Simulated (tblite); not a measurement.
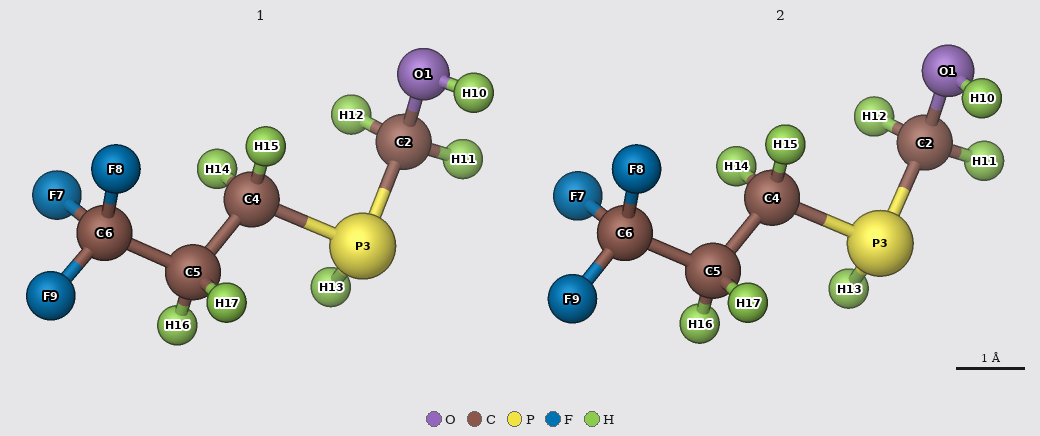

Two geometries of C$_{4}$H$_{8}$F$_{3}$OP, drawn at one scale. One is the start of a relaxation, the other its converged end. The picture is a ball-and-stick view, seen from a free direction.

All numbers below come from GFN2-xTB geometry optimisation, gas phase (tblite 0.8.0). 

Q: Which one is relaxed?

A: Structure 1 is the relaxed one. The energy falls by 0.119 eV in 51 geometry steps. H10 moves most after the best rigid fit: 0.22 Å. Largest moves by element: H 0.22 Å, O 0.12 Å, P 0.06 Å, F 0.05 Å, C 0.04 Å. Near-neighbour distances that change, for instance: C2–P3 1.844 → 1.877 Å, P3–C4 1.843 → 1.867 Å, C6–F9 1.359 → 1.343 Å, C2–H12 1.108 → 1.094 Å. Among the angles between lasting bonds that change: O1–C2–P3 114.7° → 110.4°, C2–O1–H10 105.4° → 109.4°, O1–C2–H11 108.5° → 111.7°. The run took 0.55 s on 1 thread of Intel(R) Xeon(R) Platinum 8259CL CPU @ 2.50GHz, on a shared host.
